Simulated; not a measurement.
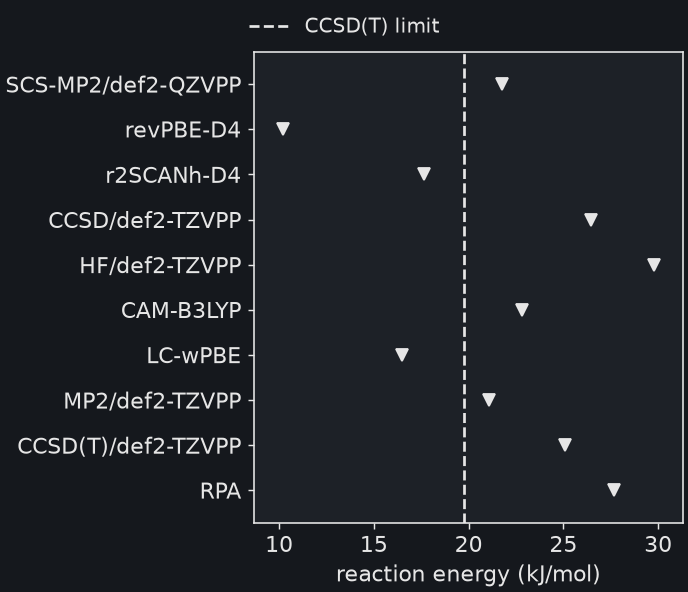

Electronic reaction energy of Si₂NH₄F₃ (F[SiH2]N[SiH](F)F) + H₂Se ([SeH2]) → SiH₂SeF₂ (F[SiH](F)[SeH]) + SiNH₄F (N[SiH2]F) (SMILES in brackets) at several levels (functionals in def2-TZVPP unless a basis is named), isolated molecules at PBE0-D4 triple-zeta geometries, minima by their frequencies, no zero-point or thermal terms. The line is frozen-core CCSD(T) at the basis limit (MP2 extrapolated from triple and quadruple zeta, plus CCSD(T) less MP2 in a smaller set). RPA holds a correlation term that converges slowly with the basis, so part of the distance to the limit is basis error. No dispersion term is added to CAM-B3LYP and LC-wPBE. The distance of SCS-MP2/def2-QZVPP, CCSD/def2-TZVPP, MP2/def2-TZVPP and CCSD(T)/def2-TZVPP to the limit includes basis error. The limit lies 5.4 kJ/mol from CCSD(T)/def2-TZVPP, so the line itself is uncertain by a part of that.

**Which level comes closest to the line (CCSD(T) limit), and which misses most?**

Closest MP2/def2-TZVPP (21.1 kJ/mol), against 19.7 kJ/mol; farthest HF/def2-TZVPP (29.8 kJ/mol).

**Give the values.**

```tsv
level	kJ/mol	less CCSD(T) limit
SCS-MP2/def2-QZVPP	21.7	2.0
revPBE-D4	10.2	−9.5
r2SCANh-D4	17.6	−2.1
CCSD/def2-TZVPP	26.5	6.7
HF/def2-TZVPP	29.8	10.0
CAM-B3LYP	22.8	3.1
LC-wPBE	16.5	−3.2
MP2/def2-TZVPP	21.1	1.3
CCSD(T)/def2-TZVPP	25.1	5.4
RPA	27.7	7.9
CCSD(T) limit	19.7	0.0
```

Caveats: no scalar relativity up to krypton; outer-core shells are correlated without core-valence functions, which makes the correlated values less sure; one conformer of each flexible molecule.
